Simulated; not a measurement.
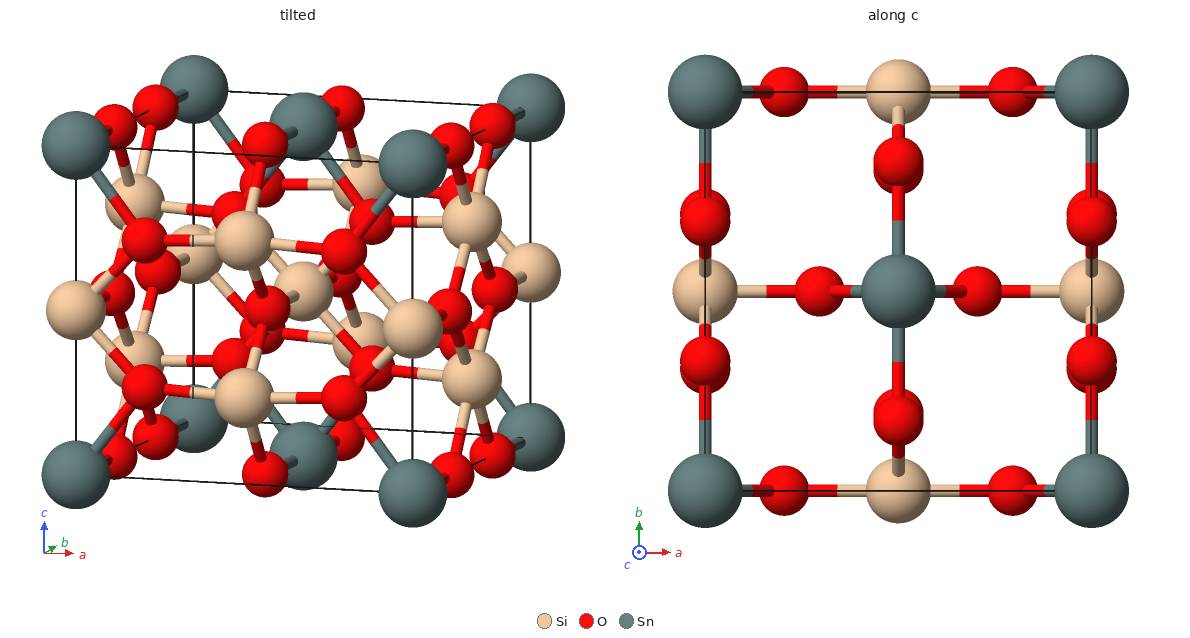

A ball-and-stick picture of a crystal structure, seen slightly off an axis and along the c axis. The lines enclose the conventional unit cell; boundary atoms appear with their images.

Si$_{3}$SnO$_{8}$, space group Cmmm (No. 65), a = 6.020 Å, b = 6.210 Å, c = 5.647 Å, α = 90.00°, β = 90.00°, γ = 90.00°. The structure was taken from a structure type filled with these elements by a generator (whether the compound takes this form wasn't checked). Earlier steps of the study, as a rule a relaxation of our own, may have changed the cell and positions, so they can lie some per cent off the listed ones. An electronic-structure calculation with the program was run on it.

This one geometry was computed with an electronic-structure code (DFT, plane waves, PAW) at five levels of theory: HSE06, PBE, PBE with spin-orbit coupling, PBE0 and r2SCAN. It was relaxed beforehand with r2SCAN.

**Which level gives the highest pressure at this volume, and what does that say about its equilibrium volume?**

Highest: PBE (9.1 GPa) and PBE with spin-orbit coupling (9.0 GPa), which points to the largest equilibrium volume. Lowest, with the smallest volume: HSE06 (-1.8 GPa) and PBE0 (-1.9 GPa). Levels within 0.5 GPa of each other can't be told apart.

**How does the band gap change with the level of theory?**

PBE: a gap of 3.55 eV, direct; PBE with spin-orbit coupling: a gap of 3.56 eV, direct; r2SCAN: a gap of 4.35 eV, direct; HSE06: a gap of 5.52 eV, direct; PBE0: a gap of 6.27 eV, direct.

**Collect the results in a table.**

| level | cutoff (eV) | k-mesh of the run's cell | gap (eV) | pressure (GPa) |
| --- | --- | --- | --- | --- |
| HSE06 | 420 | 4×4×4 | 5.52 | -1.8 |
| PBE | 420 | 6×6×4 | 3.55 | 9.1 |
| PBE with spin-orbit coupling | 420 | 6×6×4 | 3.56 | 9.0 |
| PBE0 | 420 | 4×4×4 | 6.27 | -1.9 |
| r2SCAN | 500 | 6×6×4 | 4.35 | 0.0 |

Gaps are taken on the k-mesh, the band path or extra points of each run.

Cost: 5 timed runs behind this (inputs of 12 atoms) needed 11 to 54 s of wall time each (median 15 s), on one NVIDIA H100 GPU, with 2 threads of AMD EPYC 7R13 (Zen 3). Among them: PBE band structure, 15 s; r2SCAN single point, 15 s; PBE0 single point, 44 s; HSE06 single point, 54 s. Each time covers all that its run computed. The hosts were shared, so the times are rough. The program was a development build.
